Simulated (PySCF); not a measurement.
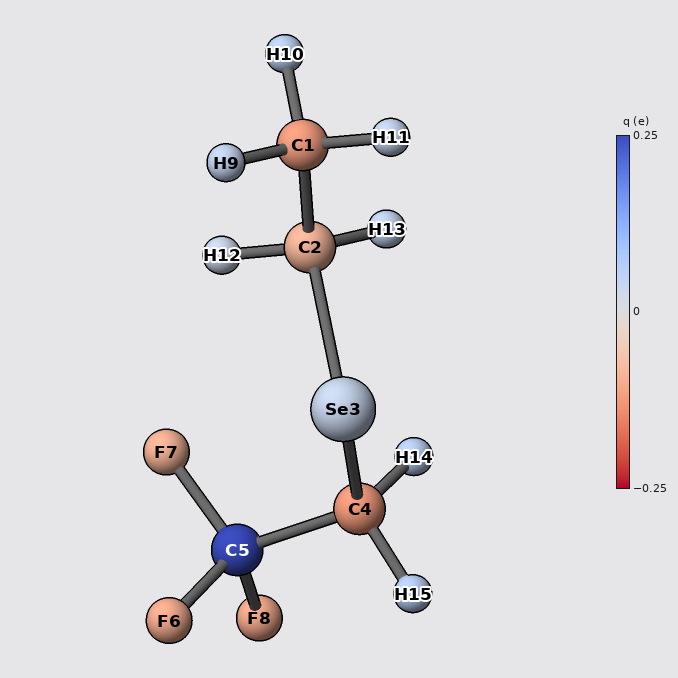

Atoms are coloured by their Hirshfeld charges. The geometry was computed by an optimisation with PBE0-D3(BJ)/def2-SVP. No frequency run is at hand to confirm it as a minimum. Method: PBE0/pcSseg-1 in benzene (IEF-PCM) (PySCF 2.14.0).

### Which atom carries the highest charge (most positive or least negative)?

C5 (0.25 e).

### And the lowest?

C1, C4 (−0.12 e).

Give the Hirshfeld charges atom by atom.

| atom | value (e) |
| --- | --- |
| C1 | −0.12 |
| C2 | −0.08 |
| Se3 | 0.03 |
| C4 | −0.12 |
| C5 | 0.25 |
| F6 | −0.10 |
| F7 | −0.09 |
| F8 | −0.10 |
| H9 | 0.04 |
| H10 | 0.05 |
| H11 | 0.04 |
| H12 | 0.03 |
| H13 | 0.04 |
| H14 | 0.06 |
| H15 | 0.06 |

The PBE0/pcSseg-1 NMR shielding run behind this (15 atoms in its input) took 30 s on one thread of Intel Xeon Platinum 8488C, with a peak memory of 1 GiB. The host was shared with other jobs.
